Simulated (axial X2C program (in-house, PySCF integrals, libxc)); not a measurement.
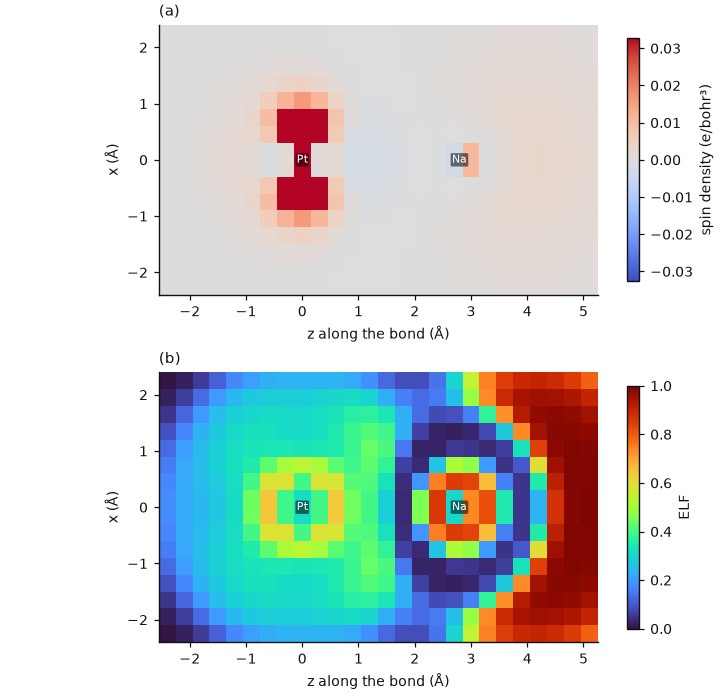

**Figure 1.** (a) spin density; (b) electron localisation function, in a plane that holds the axis, at 2.79 Å, on points 0.3 Å apart (one half computed, the other mirrored); the structure near the nuclei is finer than these points.

**Relativistic diatomic calculation, with input and output: PtNa⁻**

System: PtNa⁻, single determinant with M_S = 1 and |Λ| = 2.
Method: PBE0, spin-free X2C-1e, Pt dyall-acv3z, Na dyall-av3z (cores contracted) (axial X2C program (in-house, PySCF integrals, libxc)).

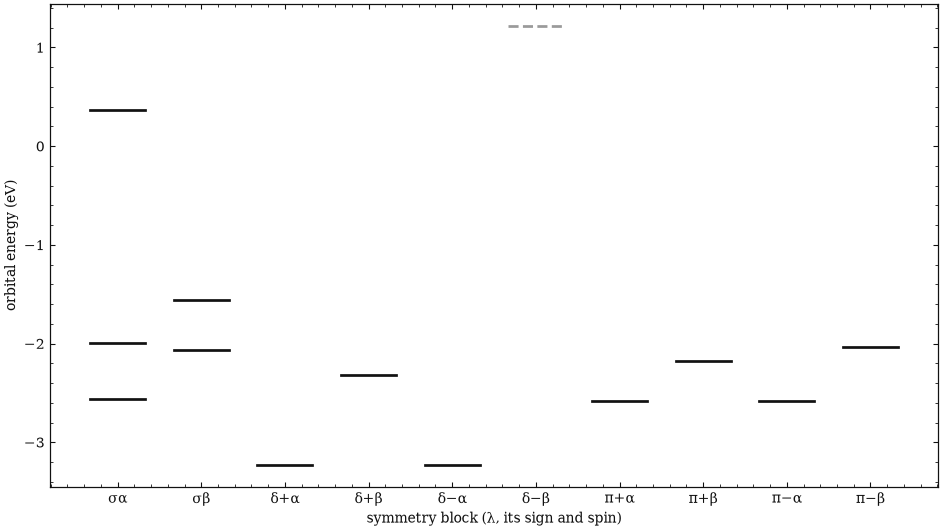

**Figure 2.** Orbital energies near the frontier at 2.79 Å, filled (solid) and empty (dashed); a label such as π−α means λ = −1 and α spin. The highest filled orbital (σα; 42 % Na s, 36 % Na p) lies at 0.36 eV, the lowest empty one (δ−β; 100 % Pt d) at 1.22 eV. A filled level above zero is held only by the finite basis .

These pictures come from the run below.

**Input**
```
{"zs": [78, 11], "q": -1, "bas": ["dyall-acv3z", "dyall-av3z"], "levels": ["PBE0", "HF", "r2SCAN"], "cc": true, "r0": 2.78, "thr": -1.0, "nmax": 90, "npts": 10, "nst": 2, "ntry": 6}
```

The line is the task of a batch: nuclear charges, charge, bases, the levels to run, a first guess of the distance and further settings. This report covers PBE0 without spin-orbit coupling. The log is that of the reference distance 2.795 Å.

Launched within a batch (the task file carries these settings):
```bash
python <driver script> task.json out
```

**Log**
```
spin-free X2C-1e  PBE0
basis functions 263  fitting functions 1287  grid points 5086
iter        total energy     max residual
   1     -18578.203414718     6.12e+00
   2     -18578.300294434     4.58e-02
   3     -18578.300398595     3.42e-02
   4     -18578.300421634     5.48e-03
   5     -18578.300425584     6.44e-03
   6     -18578.300427429     5.48e-04
   7     -18578.300427962     2.36e-03
   8     -18578.300428299     1.98e-04
   9     -18578.300428391     3.21e-04
  10     -18578.300428415     1.32e-04
  11     -18578.300428423     1.51e-05
converged
one-electron -25820.47072214  Coulomb 7455.38949449  exact exchange -92.45049456  xc functional -283.21380352  nuclear repulsion 162.44509731
```

**Outcome**

- outcome: not converged in a step after the SCF shown
- largest ⟨S²⟩ along the curve: 2.01
- hardware: 1 thread of AMD EPYC (Zen 3), 24 GiB of memory available, shared host
- wall time: 7.3 s
- peak memory: 0.87 GiB

**What went wrong**

The SCF whose log is shown converged, but a later step did not. The run therefore gave no full result.
